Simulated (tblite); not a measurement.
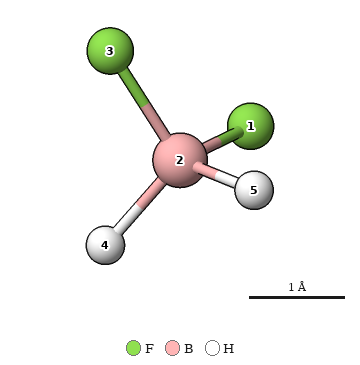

The structure as given in the input (ball-and-stick view, seen at an oblique angle; atoms are numbered from 1 in the order of the input). Bond lengths as drawn: B–F 1.42 to 1.43 Å and B–H 1.22 to 1.23 Å.

## BH2F2 (charge −1): property calculation

System: BH2F2, charge −1, SMILES F[BH2-]F.
Method: GFN2-xTB, U-SCC, ALPB solvent thf (tblite 0.8.0).

The geometry comes from this level: GFN2-xTB.

Input (calc.py):
```python
"""GFN2-xTB spin-state energies"""
import json
import numpy as np
from tblite.interface import Calculator

symbols = ["F", "B", "F", "H", "H"]
numbers = np.array([9, 5, 9, 1, 1])
positions = np.array([  # bohr
    [-2.224151, 1.180134, 0.724105],
    [0.063363, 0.026966, -0.105995],
    [0.770215, -1.790194, 1.751153],
    [-0.324938, -1.058417, -2.114509],
    [1.715512, 1.641511, -0.254754],
])

def run(charge, uhf):
    calc = Calculator("GFN2-xTB", numbers, positions, charge=charge, uhf=uhf)
    calc.add("spin-polarization", 1.0)
    calc.add("alpb-solvation", "thf")
    return calc.singlepoint()

states = [[-1, 0], [-1, 2], [-1, 4]]  # charge, unpaired electrons
runs = [run(q, n) for q, n in states]
e = np.array([x.get('energy') for x in runs])
for (q, n), x in zip(states, e):
    print(f"charge {q:+d}, {n} unpaired: E = {x:.8f} Eh, relative {(x - e[0]) * 627.5095:.4f} kcal/mol")
out = {k: np.asarray(runs[0].get(k)).tolist() for k in ("energy", "gradient", "charges", "dipole", "orbital-energies", "orbital-occupations")}
out.update(symbols=symbols, positions=(positions * 0.529177210903).tolist(), state_energies=e.tolist(), state_charges=[x.get("charges").tolist() for x in runs])
json.dump(out, open("results.json", "w"))
```

Run as:
```bash
python calc.py
```

What the program printed:
```
------------------------------------------------------------
  cycle        total energy    energy error   density error
------------------------------------------------------------
      1     -11.85010844720  -1.1876676E+01   2.2743434E-01
      2     -12.12345340626  -2.7334496E-01   1.3601212E-01
      3     -12.12881165350  -5.3582472E-03   6.3628230E-02
      4     -12.13012580817  -1.3141547E-03   1.3522496E-02
      5     -12.13163908609  -1.5132779E-03   6.8387761E-03
      6     -12.13176392086  -1.2483478E-04   2.0087239E-03
      7     -12.13172537351   3.8547357E-05   2.3814642E-03
      8     -12.13178914632  -6.3772816E-05   1.3641106E-04
      9     -12.13178928431  -1.3798341E-07   5.3516427E-05
     10     -12.13178928818  -3.8784798E-09   5.1503299E-06
------------------------------------------------------------

 total:                                   0.002 sec
------------------------------------------------------------
  cycle        total energy    energy error   density error
------------------------------------------------------------
      1     -11.37303820894  -1.1399605E+01   2.7820235E-01
      2     -11.50157347480  -1.2853527E-01   1.5367845E-01
      3     -11.51029724309  -8.7237683E-03   4.4257574E-02
      4     -11.51194557926  -1.6483362E-03   1.7689174E-02
      5     -11.51163201097   3.1356829E-04   1.8039864E-02
      6     -11.51220900807  -5.7699710E-04   5.2162682E-03
      7     -11.51193260519   2.7640288E-04   8.0397784E-03
      8     -11.51218572649  -2.5312131E-04   3.2655450E-03
      9     -11.51219134312  -5.6166224E-06   1.9382193E-03
     10     -11.51222044376  -2.9100643E-05   2.9743533E-04
     11     -11.51222046509  -2.1326089E-08   2.6764507E-04
     12     -11.51222046961  -4.5222190E-09   1.0298885E-04
     13     -11.51222046271   6.8993273E-09   7.0379080E-05
     14     -11.51222047922  -1.6509176E-08   2.0245446E-05
     15     -11.51222048073  -1.5080754E-09   6.9716350E-06
------------------------------------------------------------

 total:                                   0.002 sec
------------------------------------------------------------
  cycle        total energy    energy error   density error
------------------------------------------------------------
      1     -10.77540327834  -1.0801970E+01   3.7569751E-01
      2     -10.83282920372  -5.7425925E-02   2.1511348E-01
      3     -10.82828430102   4.5449027E-03   6.3378113E-02
      4     -10.82590440354   2.3798975E-03   6.4787402E-02
      5     -10.84182008981  -1.5915686E-02   2.6132265E-02
      6     -10.84677024335  -4.9501535E-03   3.0798400E-03
      7     -10.84645219942   3.1804393E-04   6.2631308E-03
      8     -10.84679299316  -3.4079373E-04   1.5311638E-03
      9     -10.84680411926  -1.1126101E-05   9.3160620E-04
     10     -10.84680902689  -4.9076339E-06   1.9617690E-04
     11     -10.84680921149  -1.8459583E-07   1.5607563E-05
------------------------------------------------------------

 total:                                   0.002 sec
charge -1, 0 unpaired: E = -12.13178929 Eh, relative 0.0000 kcal/mol
charge -1, 2 unpaired: E = -11.51222048 Eh, relative 388.7853 kcal/mol
charge -1, 4 unpaired: E = -10.84680921 Eh, relative 806.3372 kcal/mol
```

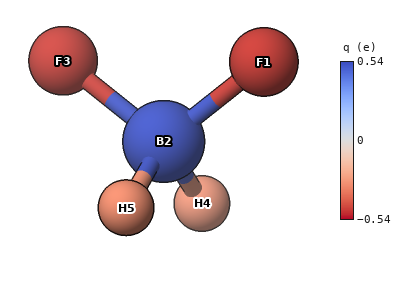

Mulliken charges, as the colour of each atom (ball-and-stick view, seen at a tilt; atoms are numbered from 1 in the order of the input). By element: F −0.47, B +0.51 and H −0.29 e.

Summary:

- outcome: converged
- total energy: −12.131789 hartree
- basis functions: 14
- largest force: 0.350 eV/Å
- HOMO: −9.78 eV
- LUMO: 7.11 eV
- hardware: 1 thread of Arm Neoverse V1, 24 GiB of memory available, shared host
- peak memory: 0.11 GiB

Time and hardware: the tblite run behind this (5 atoms in its input) took 0.14 s (wall time) on one thread of Arm Neoverse V1. The machine was shared with other jobs, which can slow a run.
